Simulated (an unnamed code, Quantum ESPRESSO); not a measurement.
**BaZrO3 [001], cubic perovskite: uniaxial strain and lateral response**

The c axis is held at a set length while the cell relaxes sideways. How do the lateral strain and the stress follow? The strained cell has c along the load; unstrained it is a = 4.1806 Å, b = 4.1806 Å, c = 4.1806 Å, α = 90.00°, β = 90.00°, γ = 90.00°, with 5 atoms. The symmetry of the cell is held, so distortions that would lower it, which this phase may prefer, aren't tested.

Calculated with the unnamed code, PBEsol, PAW files of the set soft_1, cutoff 600 eV, Fermi–Dirac smearing 0.02 eV, k-mesh 7×7×7, no spin polarisation, no spin-orbit coupling.

Relaxed positions at 0 %:

```
atom       x       y       z
  Ba  0.0000  0.0000  0.0000
  Zr  0.5000  0.5000  0.5000
   O  0.5000  0.5000  0.0000
   O  0.5000  0.0000  0.5000
   O  0.0000  0.5000  0.5000
```

```csv
ε_c (%),a (Å),c (Å),ε_a (%),"σ (GPa, tension positive)"
−3,4.2075,4.0552,0.641,−10.11
−2,4.1982,4.0970,0.420,−6.41
−1,4.1893,4.1388,0.206,−3.04
0,4.1806,4.1806,0.000,0.01
2,4.1641,4.2643,−0.395,5.24
3,4.1563,4.3061,−0.582,7.47
```

**Question.** Fit both responses and give the free strain and the stress at +1 %, a row left out above.

Least squares with y = y0 + y1 ε + y2 ε² (ε in %) gives ε_a = −0.001 + (−0.2038) ε + (0.0033) ε² and σ = 0.02 + (2.924) ε + (−0.149) ε² GPa. The linear terms put the ratio of free to applied strain at −0.204 and the Young modulus at 292 GPa.

At +1 % the free strain comes out as −0.201 %. The run itself gives −0.202 %, so the estimate misses by 0.001 %, a rounding's worth.

The stress comes out as 2.79 GPa. The run itself gives 2.76 GPa, so the estimate misses by 0.03 GPa; the fitted rows themselves lie up to 0.03 GPa off the law.

Along a cube axis ν = C12/(C11 + C12) and Y = (C11 − C12)(C11 + 2C12)/(C11 + C12), so C11 = Y(1 − ν)/[(1 + ν)(1 − 2ν)] = 326 GPa and C12 = 84 GPa.

The negative ε² term means that the crystal stiffens in compression and softens in tension.

The same fit over all rows at other levels or in other programs gives the strain ratio = −0.206 with PBEsol (Quantum ESPRESSO, GBRV).

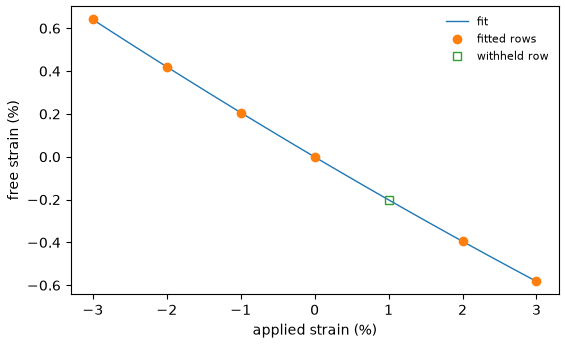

The fitted law, the rows behind it and the withheld row.

Measured cost of this study's runs, whether or not they are used above (PBEsol, BaZrO3, 5 atoms, k-mesh 7×7×7), on shared hosts:

| program | run | cutoff | hardware | runs | wall time |
| --- | --- | --- | --- | --- | --- |
| unnamed code | cell relaxation | 600 eV | 4 threads of Arm Neoverse V2 | 1 | 3.5 s |
| unnamed code | cell relaxation and bands | 600 eV | 4 threads of Arm Neoverse V2 | 7 | 5.8 to 9.5 s each |

[Logs are printed without paths, hosts, clocks, repeated set-up lines and the standing remarks that a program may print on its own settings, such as how far it seeks lower states.]

[This study's Quantum ESPRESSO runs used version 7.5.]
